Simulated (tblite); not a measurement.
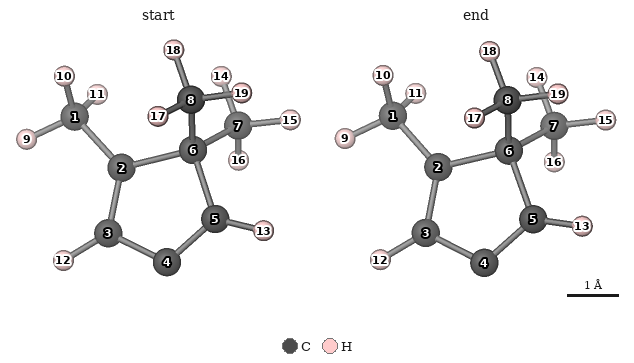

The structure of C8H11 (multiplicity 2) before (left) and after (right) a relaxation, at one scale.

A ball-and-stick model, seen at a tilt.

The calculation used GFN2-xTB geometry optimisation, gas phase in tblite. 

Question: Summarise the run.

Answer: The energy falls by 1.79 kcal/mol in 27 geometry steps. H13 moves most after the best rigid fit: 0.095 Å. Largest moves by element: H 0.095 Å, C 0.031 Å. Some distances before and after: C2–C6 1.546 → 1.521 Å, C1–C2 1.502 → 1.487 Å, C3–C4 1.427 → 1.441 Å, C4–C5 1.304 → 1.318 Å. Bond angles that change, for instance: C4–C5–H13 125.3° → 130.2°, C6–C5–H13 125.8° → 122.3°, C2–C6–C5 99.7° → 101.9°. Cost: 0.17 s on 1 thread of Arm Neoverse V1, on a shared host.
